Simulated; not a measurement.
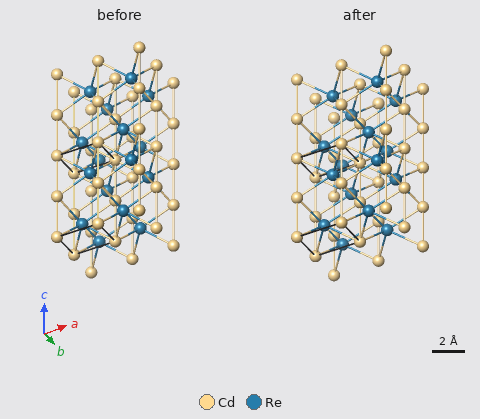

The structure of crystalline CdRe (built on the nickel arsenide_194 type) (coarse preliminary run) before (left) and after (right) a relaxation, at one scale.

Style: ball-and-stick. Shown: the cell of the calculation, repeated 2 × 2 × 2 with one cell outlined, from a free direction.

Case: nickel arsenide type (P6_3/mmc, No. 194).

Computed with DFT PBE, scalar-relativistic, plane waves, PAW. (plane-wave cutoff 420 eV; k-point mesh 6 × 6 × 4; occupations gaussian; smearing width 0.1 eV; no spin polarisation; cell and atoms relaxed; force threshold 0.04 eV/Å; at most 70 steps)

Describe what moved and what it gained.

No atom moves by more than 0.005 Å relative to the cell. Cell: a = b 3.848 → 4.159 Å (+8.1 %), c 5.497 → 5.316 Å (−3.3 %). Volume +13.0 %. Some distances before and after: Cd–Re 2.612 → 2.744 Å, Cd–Cd 2.748 → 2.658 Å. Bond angles that change, for instance: Cd–Re–Cd 63.5° → 57.9°, Cd–Re–Cd 94.9° → 98.5°. The space group stays P6_3/mmc (No. 194). Over 5 accepted moves (6 points after the start) the energy falls by 176 meV per atom. All forces vanish by symmetry, so only the cell relaxes. Pressure: 22.31 GPa at the start and 0.07 GPa at the end. At 1 point the geometry stayed and the basis and grid were re-selected for the new cell (energy shift of 1.7 meV per atom at most each time).

Cost: the PBE cell relaxation behind this (4 atoms in its input) needed 12 s (wall time) on one thread of Intel Xeon 6975P-C (Granite Rapids), with a peak memory of 0.43 GiB. Launch command: `dft run input.yaml --threads 1 --pin off --max-ram 2560MiB --backend cpu --events-out ev --progress --plain --runs-dir out`. The host was shared with other jobs. The program was a development build.
